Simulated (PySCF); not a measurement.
C3H11ClSi3

```xyz
18

Cl    1.8234   -0.8176   -1.8444
C     1.7460    0.1101   -0.3022
Si    0.6645    1.6464   -0.6400
C    -1.1043    1.0538   -0.9738
Si   -1.8273   -0.0787    0.3730
C    -0.6648   -1.5637    0.6224
Si    1.1262   -1.1026    1.0355
H     2.7745    0.4051   -0.1017
H     0.7304    2.4987    0.5546
H     1.2192    2.3630   -1.7948
H    -1.1193    0.5229   -1.9256
H    -1.7505    1.9203   -1.1016
H    -3.1595   -0.5542   -0.0389
H    -1.9608    0.6676    1.6330
H    -0.6678   -2.1686   -0.2842
H    -1.0577   -2.2014    1.4121
H     2.0007   -2.2816    1.0356
H     1.2184   -0.4132    2.3294
```

Geometry: GFN2-xTB.

Method: PySCF 2.14.0, PBE0/pcSseg-1, SCF density, gas phase, non-relativistic.

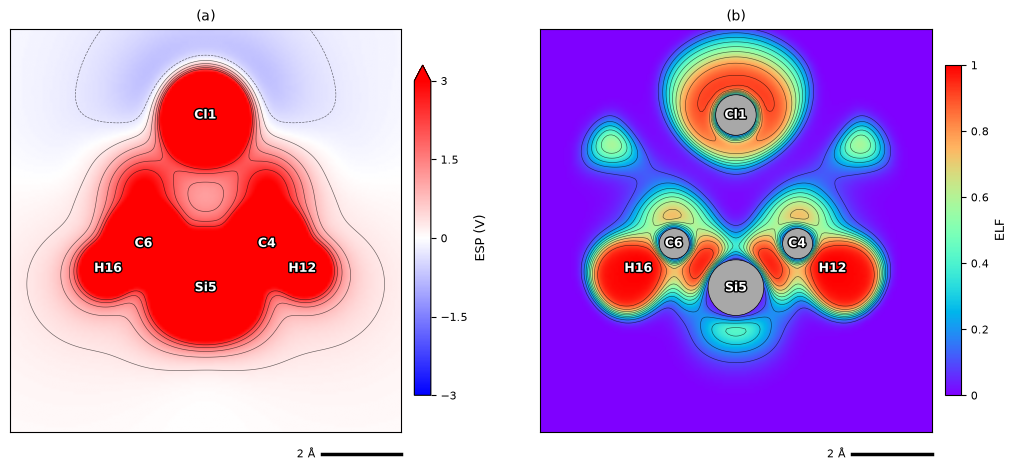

Figure 1. (a) molecular electrostatic potential; (b) electron localisation function on the plane of atoms C4, Si5 and C6. Grey discs cover the atomic cores in the ELF map.

> What does the map show?

Atoms in the plane: Cl, C, Si and H. C–Si (1.90 Å): the ELF peaks at about 0.95 between the atoms (a shared electron pair). C–H (1.09 Å): the ELF climbs to about 1 towards the hydrogen, as it does in any bond to H: an ordinary covalent bond to hydrogen. The ELF also peaks beside Cl1, away from the bonds: lone-pair regions. In this plane, outside the dense part of the molecule, the potential is most negative (−0.7 V) near Cl1.

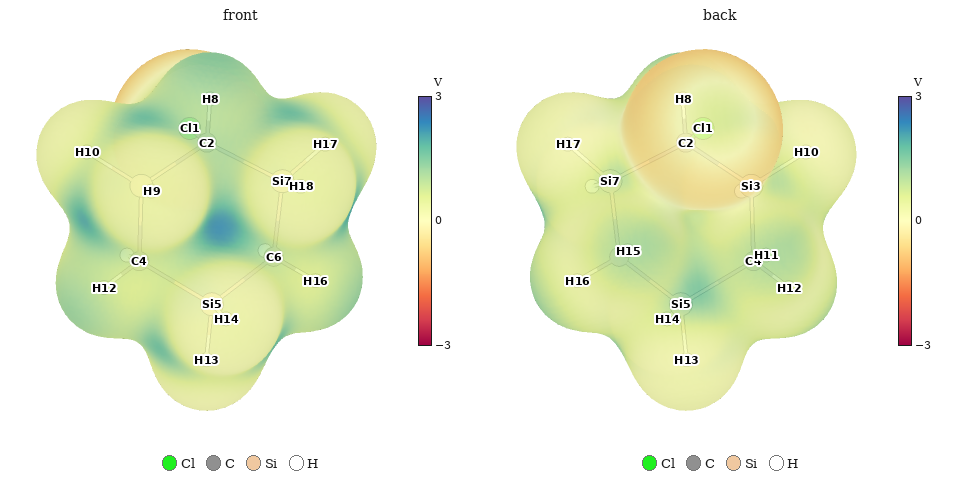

Figure 2. The electrostatic potential painted on the density surface at 0.004 e/bohr³, seen from the front and from behind; red is negative and blue positive.

> Describe the electrostatic potential map.

The most negative region (about −0.7 V, or −16 kcal/mol for a unit charge) lies over Cl1, the most positive (about +2.1 V, or +48 kcal/mol for a unit charge) over Si3, Si5 and Si7. Cl1 shows a σ-hole: about +0.5 V, or +12 kcal/mol for a unit charge at the tip opposite its bond, against about −0.3 V, or −7 kcal/mol for a unit charge on its flanks.

> What dipole moment does the calculation give?

Its dipole moment is 1.20 D.

The PBE0/pcSseg-1 NMR shielding run behind this (18 atoms in its input) took 47 s of wall time on one thread of Arm Neoverse V1, with a peak memory of 0.9 GiB. The host was shared with other jobs, which can slow a run.
